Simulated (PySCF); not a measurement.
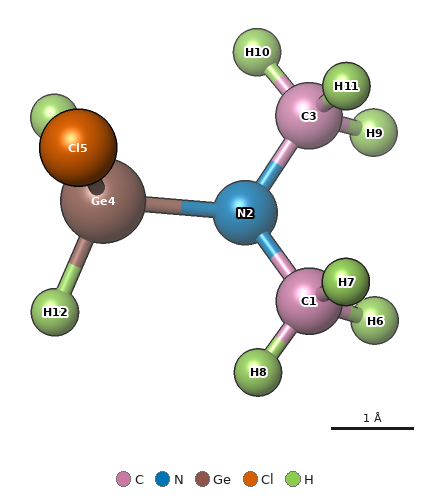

Fig. 1: The structure (ball-and-stick view, seen at a tilt; atoms are numbered from 1 in the order of the input). Sticks mark near contacts.

NMR shielding calculation, with input and output: C₂H₈ClGeN

System: C₂H₈ClGeN.
Method: GIAO PBE0/pcSseg-1 NMR shielding, non-relativistic, gas phase (PySCF 2.14.0).

The geometry comes from this level: GFN2-xTB. Figures and captions count atoms from 1; the log counts them from 0 in places.

Input file
```
{"job": {"kind": "nmr", "xc": "PBE0", "basis": "pcSseg-1"}, "charge": 0, "multiplicity": 1}
C     -0.923379    -1.035211    -0.547136
N     -0.191512    -0.097487     0.276820
C     -0.816096     1.207448     0.309315
Ge     1.619591    -0.231354     0.400632
Cl     2.655178     0.397661    -1.344765
H     -1.938467    -1.149872    -0.157999
H     -0.991455    -0.710473    -1.593085
H     -0.425332    -2.004539    -0.516306
H     -1.824865     1.121518     0.722057
H     -0.231479     1.869021     0.948996
H     -0.890788     1.660378    -0.687173
H      1.921977    -1.688388     0.630522
H      2.032237     0.661784     1.540395
```

The first line tells a small driver script what to run in PySCF; the rest is the geometry in Å.

Launched with:
```bash
OMP_NUM_THREADS=1 python <driver script> task.json out
```

The program's output
```
coarse grid: 48992 points
cycle   1  E = -2672.1063253833  dE = -2.985e-01  |g| = 9.326e-01  |ddm| = 3.204e+00
cycle   2  E = -2672.0538576722  dE =  5.247e-02  |g| = 1.044e+00  |ddm| = 1.180e+00
cycle   3  E = -2672.1814494716  dE = -1.276e-01  |g| = 1.401e-01  |ddm| = 7.733e-01
cycle   4  E = -2672.1845444159  dE = -3.095e-03  |g| = 6.904e-02  |ddm| = 1.532e-01
cycle   5  E = -2672.1854729954  dE = -9.286e-04  |g| = 8.128e-03  |ddm| = 6.219e-02
cycle   6  E = -2672.1854892746  dE = -1.628e-05  |g| = 1.550e-03  |ddm| = 1.066e-02
cycle   7  E = -2672.1854899312  dE = -6.566e-07  |g| = 2.960e-04  |ddm| = 1.881e-03
final grid: 101168 points
cycle   8  E = -2672.1855237388  dE = -4.079e-08  |g| = 2.973e-04  |ddm| = 1.176e-03
cycle   9  E = -2672.1855237274  dE =  1.140e-08  |g| = 3.702e-04  |ddm| = 6.513e-04
cycle  10  E = -2672.1855237593  dE = -3.191e-08  |g| = 6.398e-05  |ddm| = 3.906e-04
cycle  11  E = -2672.1855237601  dE = -8.340e-10  |g| = 1.160e-05  |ddm| = 5.775e-05
```

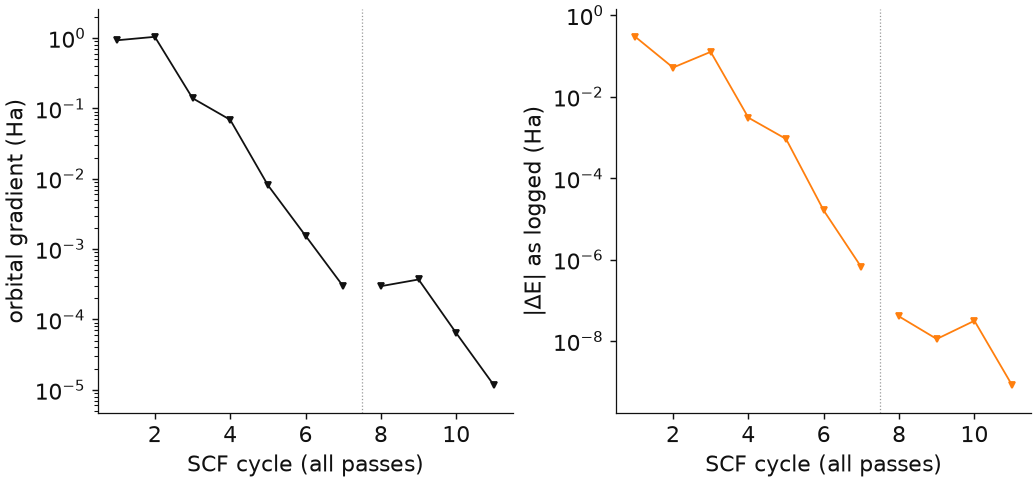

Fig. 2: Convergence of the self-consistent field: orbital gradient and size of the energy change against the SCF cycle. The dotted line marks the change from a coarse to the final integration grid. The first 7 cycles use a coarse grid, the final grid takes over at cycle 8, and the field converges after 11 cycles in all.

```
converged SCF energy = -2672.1855237601

GIAO shielding tensors (ppm)
atom      isotropic    diamagn.    paramagn.     s11        s22        s33       span
  0 C      143.532     245.481    -101.949    121.221    124.498    184.878     63.657
  1 N      216.910     327.882    -110.973    187.801    210.270    252.659     64.857
  2 C      143.533     245.498    -101.965    121.175    124.624    184.798     63.623
  3 Ge    1313.664    2756.921   -1443.256   1189.065   1316.638   1435.291    246.226
  4 Cl     973.076    1148.951    -175.874    887.525   1003.625   1028.079    140.554
  5 H       29.072      29.697      -0.625     24.582     26.273     36.362     11.780
  6 H       28.954      29.963      -1.009     24.006     27.416     35.440     11.435
  7 H       28.739      30.307      -1.568     23.776     27.152     35.290     11.514
  8 H       29.058      29.693      -0.635     24.540     26.272     36.362     11.823
  9 H       28.739      30.316      -1.577     23.770     27.175     35.270     11.500
 10 H       28.971      29.973      -1.002     24.055     27.410     35.450     11.395
 11 H       26.323      28.872      -2.549     19.203     21.866     37.901     18.698
 12 H       26.322      28.876      -2.553     19.181     21.877     37.910     18.729
```

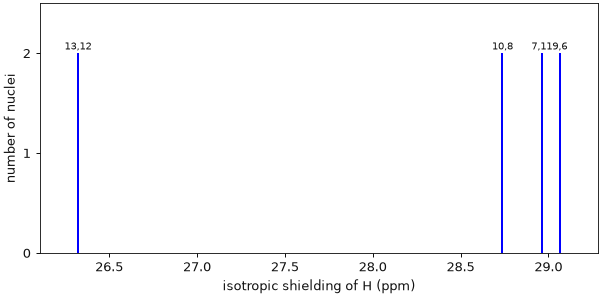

Fig. 3: Isotropic shieldings of the hydrogen nuclei in this fixed geometry, labelled by atom number; shielding grows to the right, so chemical shift grows to the left. The least shielded is H13 (26.3 ppm), the most shielded H6 (29.1 ppm).

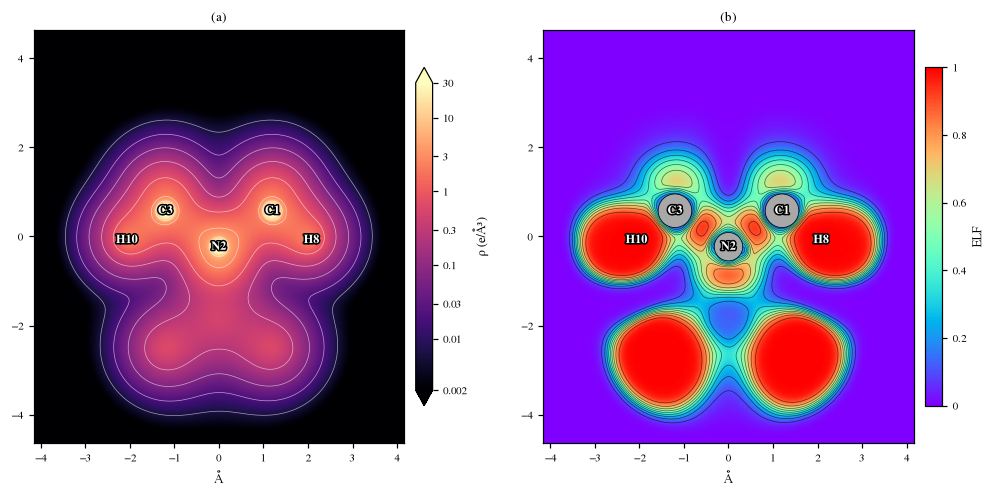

Fig. 4: (a) total electron density; (b) electron localisation function on the plane of atoms C1, N2 and C3. Grey discs, where drawn, cover atomic cores. Atoms in the plane: C, N and H. C–N (1.45 Å): ρ at the midpoint is about 1.9 e/Å³; the ELF peaks at about 0.90 between the atoms, which marks a shared electron pair.

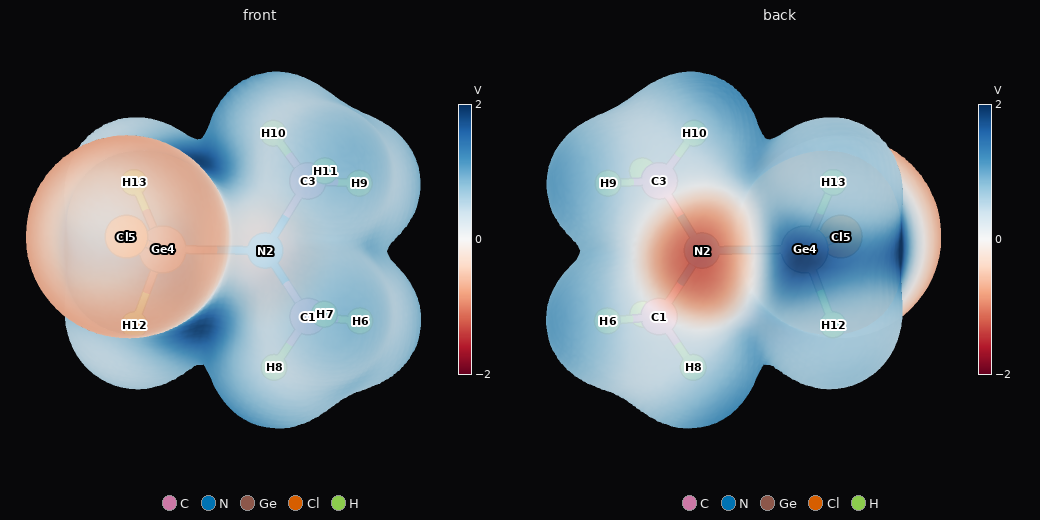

Fig. 5: The molecular electrostatic potential painted on the density surface at 0.004 e/bohr³, seen face on and from behind; the colour scale runs from red (negative) to blue (positive). Its dipole moment is 1.99 D.

Key numbers

- outcome: converged
- total energy: −2672.185524 hartree
- HOMO: −6.62 eV
- LUMO: 0.55 eV
- dipole moment: 1.99 D
- isotropic shielding, C: 143.5 ppm
- isotropic shielding, N: 216.9 ppm
- isotropic shielding, Ge: 1313.7 ppm
- isotropic shielding, Cl: 973.1 ppm
- isotropic shielding, H: 26.3 to 29.1 ppm
- hardware: 1 CPU thread, shared host
- wall time: 44 s
- peak memory: 0.84 GiB

Notes

Spin–orbit coupling is left out, which matters for the heavy atoms.

Hardware used: one thread of Intel Xeon Platinum 8259CL. The machine was shared with other jobs.
